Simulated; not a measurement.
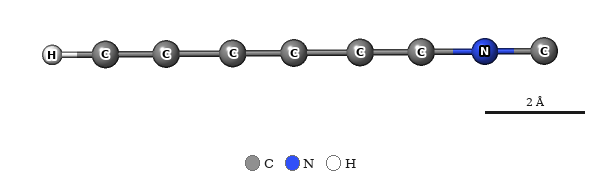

The structure as given in the input (ball-and-stick view, seen on its broad side). Bond lengths as drawn: C–C 1.23 to 1.36 Å, C–H 1.08 Å and C–N 1.21 to 1.30 Å.

**Geometry relaxation of C₇HN**

- system: C₇HN
- method: RKS LDA/def2-SVP

Output
```
The last accepted step is kept in [file] (removed where the run ends without a failure and the disk answers)
Engine: dft, x86_64-unknown-linux-gnu
Functional definition: SPW92
  exchange = slater_x
  correlation = pw_c
1336 factors; their error is unknown
mean field evaluation 1: about -8663.7247 eV, gradient 5.8e1 eV
mean field evaluation 2: about -8641.0846 eV, gradient 9.7e1 eV
mean field evaluation 4: about -8672.6699 eV, gradient 1.4e1 eV
mean field evaluation 8: about -8673.1504 eV, gradient 1.4e0 eV
mean field evaluation 16: about -8673.1111 eV, gradient 3.4e-3 eV
mean field -8673.11110177 eV, -318.7309541440 hartree, gradient 3.8e-5 eV, S^2 0.000000; 0 other end points of the search recorded, 0 dependent functions left out
the calculation of the forces begins
reference -8673.11112975 eV, -318.7309551726 hartree; 25, 25 occupied and 92, 92 virtual orbitals, 1336 factors
relax step   1: F+E_penalty+E_count = -8673.11110177 eV  Δ(F+E_penalty+E_count) = +0.000e0 eV  max|allowed force component| = 6.934e-1 eV/Å  Δτ_max = 0.0000 Å  (35 SCF iters, accepted)
these checks for a lower state are left out or cut short: starts, cluster_reference, orbital_swaps, neighbouring_geometries, increment
1336 factors; their error is unknown
mean field -8673.12315042 eV, -318.7313969240 hartree, gradient 2.2e-5 eV, S^2 0.000000; 0 other end points of the search recorded, 0 dependent functions left out
the calculation of the forces begins
reference -8673.12317835 eV, -318.7313979502 hartree; 25, 25 occupied and 92, 92 virtual orbitals, 1336 factors
relax step   2: F+E_penalty+E_count = -8673.12315042 eV  Δ(F+E_penalty+E_count) = -1.205e-2 eV  max|allowed force component| = 1.638e-1 eV/Å  Δτ_max = 0.0226 Å  (35 SCF iters, accepted)
these checks for a lower state are left out or cut short: starts, cluster_reference, orbital_swaps, neighbouring_geometries, increment
1336 factors; their error is unknown
mean field evaluation 32: about -8673.1678 eV, gradient 5.4e-1 eV
mean field -8673.12359525 eV, -318.7314132711 hartree, gradient 2.1e-5 eV, S^2 0.000000; 0 other end points of the search recorded, 0 dependent functions left out
the calculation of the forces begins
reference -8673.12362316 eV, -318.7314142969 hartree; 25, 25 occupied and 92, 92 virtual orbitals, 1336 factors
relax step   3: F+E_penalty+E_count = -8673.12359525 eV  Δ(F+E_penalty+E_count) = -4.448e-4 eV  max|allowed force component| = 3.061e-2 eV/Å  Δτ_max = 0.0036 Å  (36 SCF iters, accepted)
these checks for a lower state are left out or cut short: starts, cluster_reference, orbital_swaps, neighbouring_geometries, increment
1336 factors; their error is unknown
mean field -8673.12360678 eV, -318.7314136947 hartree, gradient 3.7e-5 eV, S^2 0.000000; 0 other end points of the search recorded, 0 dependent functions left out
the calculation of the forces begins
reference -8673.12363469 eV, -318.7314147204 hartree; 25, 25 occupied and 92, 92 virtual orbitals, 1336 factors
relax step   4: F+E_penalty+E_count = -8673.12360678 eV  Δ(F+E_penalty+E_count) = -1.153e-5 eV  max|allowed force component| = 3.478e-3 eV/Å  Δτ_max = 0.0002 Å  (24 SCF iters, accepted)
these checks for a lower state are left out or cut short: starts, cluster_reference, orbital_swaps, neighbouring_geometries, increment
1336 factors; their error is unknown
mean field -8673.12360686 eV, -318.7314136977 hartree, gradient 2.2e-5 eV, S^2 0.000000; 0 other end points of the search recorded, 0 dependent functions left out
the calculation of the forces begins
reference -8673.12363477 eV, -318.7314147234 hartree; 25, 25 occupied and 92, 92 virtual orbitals, 1336 factors
relax step   5: F+E_penalty+E_count = -8673.12360686 eV  Δ(F+E_penalty+E_count) = -8.212e-8 eV  max|allowed force component| = 6.757e-4 eV/Å  Δτ_max = 0.0000 Å  (22 SCF iters, accepted)
1336 factors; their error is unknown
mean field evaluation 64: about -8673.1236 eV, gradient 1.3e-1 eV
```

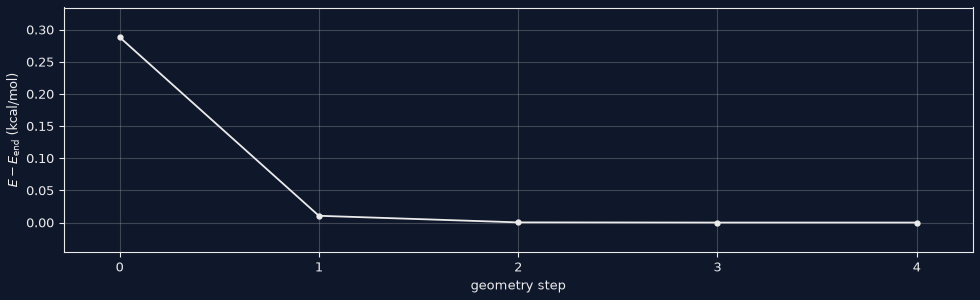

Progress of the relaxation, step by step (the first geometry is step 0 here and step 1 in the log).

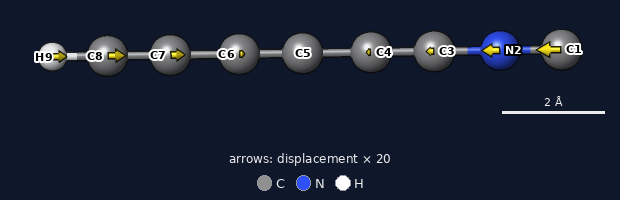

The starting structure with the displacements as yellow arrows, magnified 20 times (ball-and-stick view, seen at a tilt). The two geometries are laid on each other by the best rigid fit. The atom that moves furthest after the best rigid fit is C1 (0.026 Å). Largest moves by element: C 0.026 Å, N 0.019 Å, H 0.015 Å. Distances before and after: N2–C3 1.296 → 1.286 Å, C6–C7 1.355 → 1.346 Å, C4–C5 1.347 → 1.339 Å, C1–N2 1.205 → 1.198 Å. After 4 geometry steps the energy has fallen by 0.29 kcal/mol. The largest force component goes from 0.69 to 0.00068 eV/Å. (Atoms are counted from 1 in the order of the input.)

```
mean field -8673.12360686 eV, -318.7314136977 hartree, gradient 2.3e-5 eV, S^2 0.000000; 1 other end points of the search recorded, 0 dependent functions left out
the calculation of the forces begins
reference -8673.12363477 eV, -318.7314147234 hartree; 25, 25 occupied and 92, 92 virtual orbitals, 1336 factors
Total energy: -8673.12363477 eV, -318.7314147234 hartree
Atom 0 at    -0.000000     0.000000    -5.030778 Å, force    -0.000000     0.000000    -0.000099 eV/Å
Atom 1 at    -0.000000     0.000000    -3.832345 Å, force     0.000000     0.000000     0.000063 eV/Å
Atom 2 at     0.000000    -0.000000    -2.546356 Å, force    -0.000000    -0.000000     0.000028 eV/Å
Atom 3 at     0.000000    -0.000000    -1.306991 Å, force    -0.000000    -0.000000    -0.000061 eV/Å
Atom 4 at     0.000000    -0.000000     0.031707 Å, force     0.000000     0.000000    -0.000123 eV/Å
Atom 5 at     0.000000    -0.000000     1.274695 Å, force     0.000000     0.000000     0.000274 eV/Å
Atom 6 at     0.000000    -0.000000     2.620870 Å, force    -0.000000    -0.000000     0.000652 eV/Å
Atom 7 at    -0.000000     0.000000     3.851847 Å, force    -0.000000     0.000000    -0.000676 eV/Å
Atom 8 at    -0.000000     0.000000     4.937362 Å, force     0.000000     0.000000    -0.000058 eV/Å
Dipole moment:     0.000000    -0.000000     0.855484 e Å
```

Trajectory as extended XYZ (Å, eV, eV/Å), 5 frames, from step=1 to step=5
```
9
Properties=species:S:1:pos:R:3:forces:R:3 step=1 energy=-8673.11110
C     0.0000    0.0000   -5.0569    0.0000   0.0000   0.6934
N     0.0000    0.0000   -3.8515    0.0000   0.0000  -0.0203
C     0.0000    0.0000   -2.5551    0.0000   0.0000  -0.3215
C     0.0000    0.0000   -1.3126    0.0000   0.0000   0.1319
C     0.0000    0.0000    0.0348    0.0000   0.0000  -0.1079
C     0.0000    0.0000    1.2812    0.0000   0.0000   0.1213
C     0.0000    0.0000    2.6366    0.0000   0.0000  -0.1228
C     0.0000    0.0000    3.8709    0.0000   0.0000  -0.5255
H     0.0000    0.0000    4.9526    0.0000   0.0000   0.1513
9
Properties=species:S:1:pos:R:3:forces:R:3 step=2 energy=-8673.12315
C     0.0000    0.0000   -5.0343    0.0000   0.0000   0.0453
N     0.0000    0.0000   -3.8356    0.0000   0.0000   0.1045
C     0.0000    0.0000   -2.5471    0.0000   0.0000  -0.1638
C     0.0000    0.0000   -1.3082    0.0000   0.0000   0.1213
C     0.0000    0.0000    0.0327    0.0000   0.0000  -0.1205
C     0.0000    0.0000    1.2753    0.0000   0.0000   0.1230
C     0.0000    0.0000    2.6237    0.0000   0.0000  -0.1318
C     0.0000    0.0000    3.8543    0.0000   0.0000  -0.0027
H     0.0000    0.0000    4.9391    0.0000   0.0000   0.0247
9
Properties=species:S:1:pos:R:3:forces:R:3 step=3 energy=-8673.12359
C     0.0000    0.0000   -5.0307    0.0000   0.0000  -0.0213
N     0.0000    0.0000   -3.8325    0.0000   0.0000   0.0300
C     0.0000    0.0000   -2.5463    0.0000   0.0000  -0.0245
C     0.0000    0.0000   -1.3072    0.0000   0.0000   0.0296
C     0.0000    0.0000    0.0318    0.0000   0.0000  -0.0306
C     0.0000    0.0000    1.2746    0.0000   0.0000   0.0288
C     0.0000    0.0000    2.6210    0.0000   0.0000  -0.0190
C     0.0000    0.0000    3.8519    0.0000   0.0000   0.0075
H     0.0000    0.0000    4.9374    0.0000   0.0000  -0.0006
9
Properties=species:S:1:pos:R:3:forces:R:3 step=4 energy=-8673.12361
C     0.0000    0.0000   -5.0307    0.0000   0.0000  -0.0016
N     0.0000    0.0000   -3.8323    0.0000   0.0000   0.0013
C     0.0000    0.0000   -2.5463    0.0000   0.0000  -0.0010
C     0.0000    0.0000   -1.3070    0.0000   0.0000   0.0019
C     0.0000    0.0000    0.0317    0.0000   0.0000  -0.0016
C     0.0000    0.0000    1.2747    0.0000   0.0000   0.0006
C     0.0000    0.0000    2.6209    0.0000   0.0000  -0.0023
C     0.0000    0.0000    3.8518    0.0000   0.0000   0.0035
H     0.0000    0.0000    4.9373    0.0000   0.0000  -0.0008
9
Properties=species:S:1:pos:R:3:forces:R:3 step=5 energy=-8673.12361
C     0.0000    0.0000   -5.0308    0.0000   0.0000  -0.0001
N     0.0000    0.0000   -3.8323    0.0000   0.0000   0.0001
C     0.0000    0.0000   -2.5464    0.0000   0.0000   0.0000
C     0.0000    0.0000   -1.3070    0.0000   0.0000  -0.0001
C     0.0000    0.0000    0.0317    0.0000   0.0000  -0.0001
C     0.0000    0.0000    1.2747    0.0000   0.0000   0.0003
C     0.0000    0.0000    2.6209    0.0000   0.0000   0.0007
C     0.0000    0.0000    3.8518    0.0000   0.0000  -0.0007
H     0.0000    0.0000    4.9374    0.0000   0.0000  -0.0001
```

This output came from the following input.

The input
```yaml
crystal:
  periodic: [false, false, false]
  atoms:
    - { symbol: C, position_ang: [0.0, 0.0, -5.0568543] }
    - { symbol: "N", position_ang: [0.0, 0.0, -3.85154653] }
    - { symbol: C, position_ang: [0.0, 0.0, -2.5550985] }
    - { symbol: C, position_ang: [0.0, 0.0, -1.31263134] }
    - { symbol: C, position_ang: [0.0, 0.0, 0.03482633] }
    - { symbol: C, position_ang: [0.0, 0.0, 1.28123871] }
    - { symbol: C, position_ang: [0.0, 0.0, 2.63655267] }
    - { symbol: C, position_ang: [0.0, 0.0, 3.87092274] }
    - { symbol: H, position_ang: [0.0, 0.0, 4.95260022] }
basis:
  gaussian: { orbitals: def2-SVP }
hamiltonian:
  xc: lda
relax:
  f_tol: 0.002
  max_steps: 150
```

Launched with:
```bash
dft run input.yaml --threads 4 --pin off --max-ram 10240MiB --backend cpu --events-out ev --progress --plain --runs-dir out
```

Summary

```csv
quantity,value
outcome,converged
total energy,−8673.1236 eV
SCF solution under orbital rotations,stable
largest force (length of the vector) at the end,0.001 eV/Å
hardware,"4 threads of Intel Xeon @ 2.50GHz (Skylake/Cascade Lake), 189 GiB of memory available, shared host"
wall time,8.2 s (CPU time 24 s)
peak memory,0.16 GiB
```
